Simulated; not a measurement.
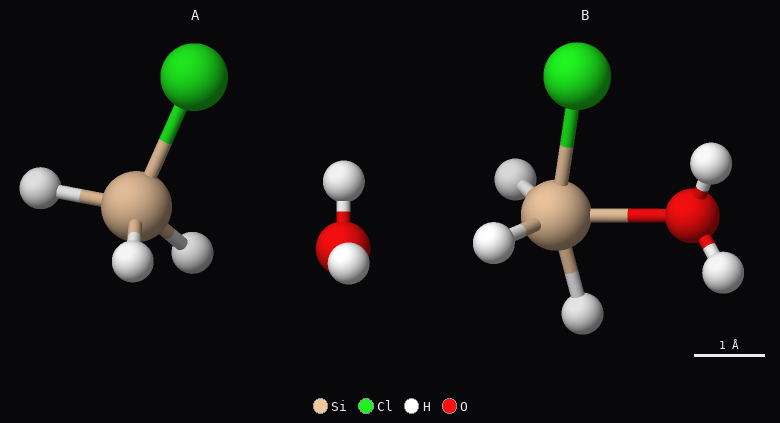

Two geometries of SiH5OCl (started from a transition state, displaced along its imaginary mode), drawn at one scale. One is the start of a relaxation, the other its converged end. A ball-and-stick model, seen at a tilt.

Computed with an electronic-structure code, RKS PBE0-D4/def2-TZVP. Settings: force threshold 0.005 eV/Å; at most 200 steps.

Which one is relaxed?

Answer. Structure A is the relaxed one. Over 58 accepted moves (70 points after the start) the energy falls by 0.915 eV. Largest force component: 1.1 eV/Å at the start, 0.0041 eV/Å at the end. The line search rejected the trial steps at points 18, 20, 24, 33, 35, 37, 38, 45 and more of the run, counted from 0. The forces were under the threshold at step 25 (counted from 0), but the run went on from there. The atom that moves furthest after the best rigid fit is an H atom (1.32 Å). By element the largest moves are H 1.32 Å, O 0.88 Å, Cl 0.67 Å, Si 0.53 Å. Among the contacts that change: O–Si 1.964 → 3.174 Å, Cl–Si 2.164 → 2.070 Å, H–Si 1.534 → 1.476 Å, H–Si 1.493 → 1.483 Å. Bonds break: O–Si (1.96 → 3.17 Å). Bond angles that change, for instance: Cl–Si–H 157.7° → 109.0°, Cl–Si–H 93.0° → 108.8°, H–Si–H 97.7° → 112.5°. The run took roughly 2.7 core-minutes on a shared host.
